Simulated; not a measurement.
**CH$_{4}$SSi···SiH$_{4}$: density, localisation and related maps**

```xyz
12

Si   -0.8436   -0.5921   -0.9744
Si    2.0830    0.3379    0.4178
S    -0.7998   -2.4387   -1.5882
H     0.8358   -0.4957    0.5105
H    -0.1431    0.5171   -1.6829
C    -1.9464    0.1122    0.3428
H     2.9265    0.0058    1.5912
H     1.6785    1.7642    0.4501
H     2.7694    0.0089   -0.8510
H    -2.8621    0.4770   -0.1345
H    -2.2235   -0.6531    1.0683
H    -1.4746    0.9564    0.8504
```

The product side of a reaction path; geometry: PBE0-D4/def2-TZVP.

The calculation used an electronic-structure code, RKS PBE0-D4/def2-TZVPP.

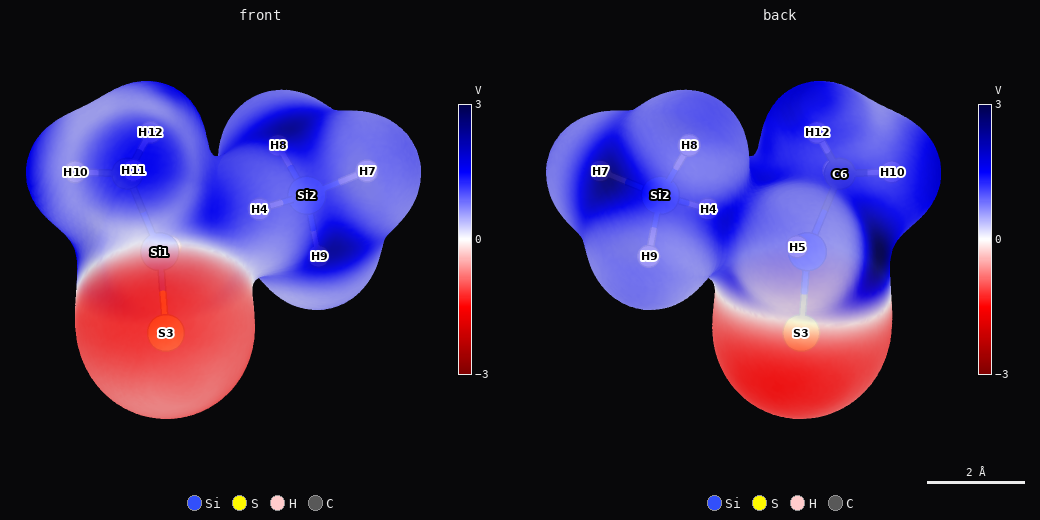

Figure 1. The electrostatic potential painted on the density surface at 0.004 e/bohr³, seen from the front and from behind; the colour scale runs from red (negative) to blue (positive).

Question: Where is the surface potential most negative and most positive?

Answer: The most negative region (about −1.4 V) lies over S3, the most positive (about +2.7 V) over Si1.

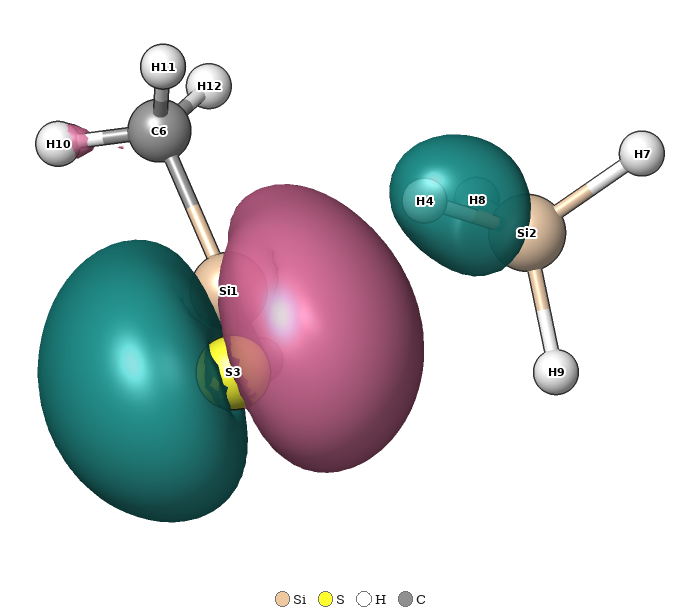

Figure 2. The HOMO−1 at ±0.08 Å⁻³ᐟ² (teal and pink are the two phases), seen at a tilt.

Question: Describe this orbital and give its energy.

Answer: It lies mainly on S3 (about 70 %) and Si1 (about 20 %). Its energy is −7.27 eV.

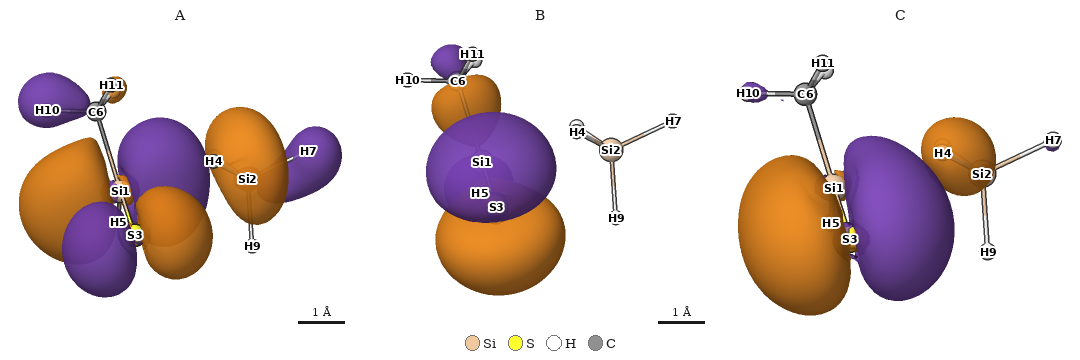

Figure 3. Three frontier orbitals at ±0.08 Å⁻³ᐟ² (orange and purple are the two phases), in no order.

Question: Which picture is the HOMO−1, the HOMO and the LUMO?

Answer: C is the HOMO−1 (−7.27 eV). It lies mainly on S3 (about 70 %) and Si1 (about 20 %). B is the HOMO (−6.65 eV). It lies mainly on S3 (about 80 %); largely a lone pair of S3. A is the LUMO (−1.71 eV). It lies mainly on Si1 (about 45 %), S3 (about 20 %) and Si2 (about 15 %).

Question: What is the HOMO–LUMO gap?

Answer: 4.94 eV between the orbital energies.

Cost: the PBE0-D4/def2-TZVPP run behind this (12 atoms in its input) needed 2.9 s of wall time on 4 threads of Arm Neoverse V2. The command was `dft run in.yaml --threads 4 --pin off --events-out ev --progress --plain --max-ram 9574MiB`. The host was shared, and the program was a development build.
